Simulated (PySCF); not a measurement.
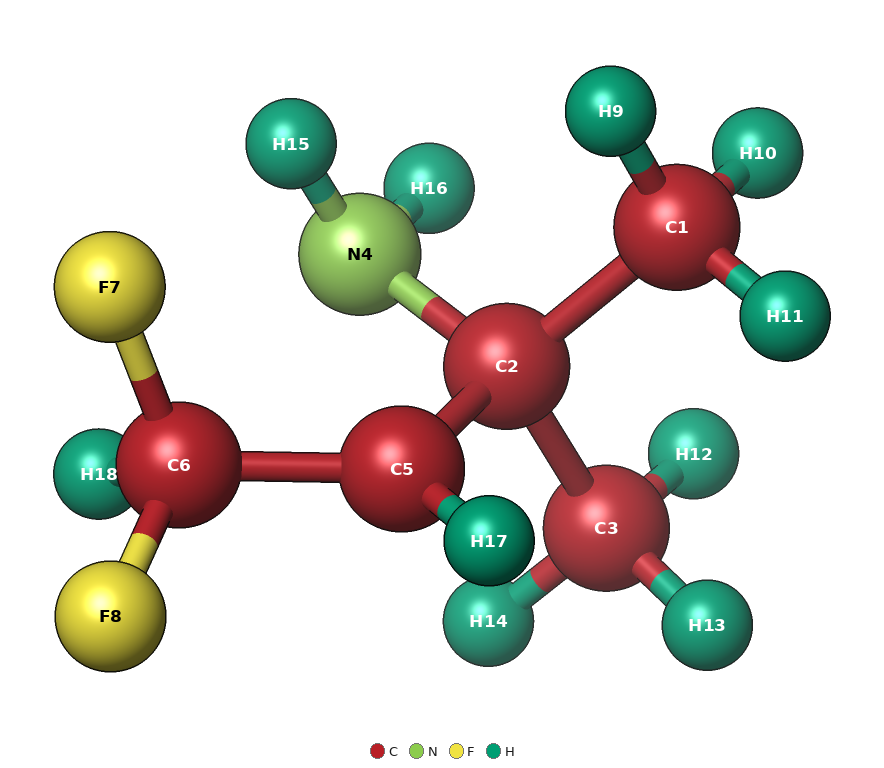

State: neutral, doublet. The geometry was computed by an optimisation with GFN2-xTB. No frequency run is at hand to confirm it as a minimum. Computed with UKS B3LYP, pcH-1 on C F H N, non-relativistic (PySCF 2.14.0). Fermi-contact and spin-dipolar terms alone, no spin-orbit part.

Which nucleus has the largest dipolar (anisotropic) hyperfine coupling?

Answer. 19F at F7: principal values −101.3, −97.2, 198.5 MHz.

List the isotropic and dipolar parts for the nuclei with the largest dipolar parts, one of each equivalent set.

```json
{"atom": "F7", "isotope": "19F", "a_iso (MHz)": "273.9", "dipolar part (MHz)": "−101.3, −97.2, 198.5"}
{"atom": "C5", "isotope": "13C", "a_iso (MHz)": "87.6", "dipolar part (MHz)": "−79.6, −79.0, 158.5"}
{"atom": "F8", "isotope": "19F", "a_iso (MHz)": "11.5", "dipolar part (MHz)": "−33.6, −22.1, 55.6"}
{"atom": "H17", "isotope": "1H", "a_iso (MHz)": "−60.8", "dipolar part (MHz)": "−37.6, −1.1, 38.7"}
{"atom": "C3", "isotope": "13C", "a_iso (MHz)": "62.5", "dipolar part (MHz)": "−4.9, −4.8, 9.7"}
{"atom": "H18", "isotope": "1H", "a_iso (MHz)": "34.0", "dipolar part (MHz)": "−6.8, −2.7, 9.5"}
{"atom": "C1", "isotope": "13C", "a_iso (MHz)": "50.6", "dipolar part (MHz)": "−4.0, −3.9, 7.9"}
{"atom": "H14", "isotope": "1H", "a_iso (MHz)": "−2.9", "dipolar part (MHz)": "−5.4, −2.2, 7.6"}
```

Run time: the PySCF run behind this (18 atoms in its input) took 70 s (wall time) on one thread of Arm Neoverse V2, with a peak memory of 0.97 GiB. The host was shared with other jobs, which can slow a run.
